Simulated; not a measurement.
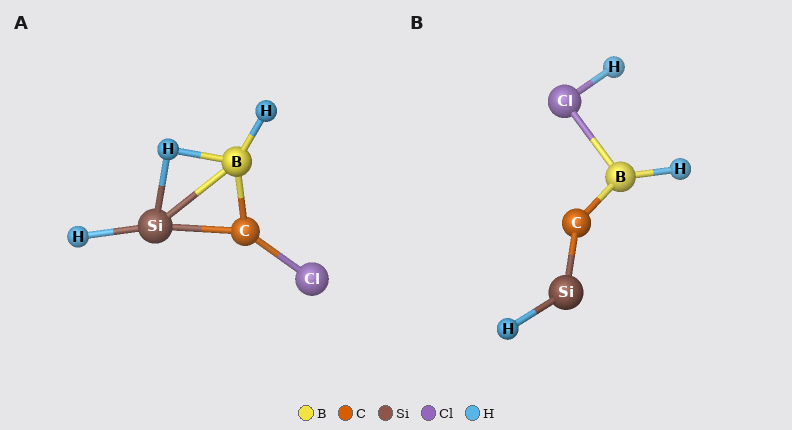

2 stationary structures of one formula. State: charge +1, singlet. Geometries: PBE-D4/def2-SVP. Electronic energies: PBE-D4/def2-SVP, without zero-point energy. No frequency run is at hand to confirm each as a minimum. Each is one conformer, not always the lowest.

Which is lowest in energy, and by how much?

A is lowest (Cs); B lies 93.3 kJ/mol above it (Cs).

Of two timed runs behind this (inputs of 7 atoms), the shorter took 12 s of wall time and the longer 24 s, on 2 threads of Arm Neoverse V2. The hosts were shared with other jobs. The program was a development build.
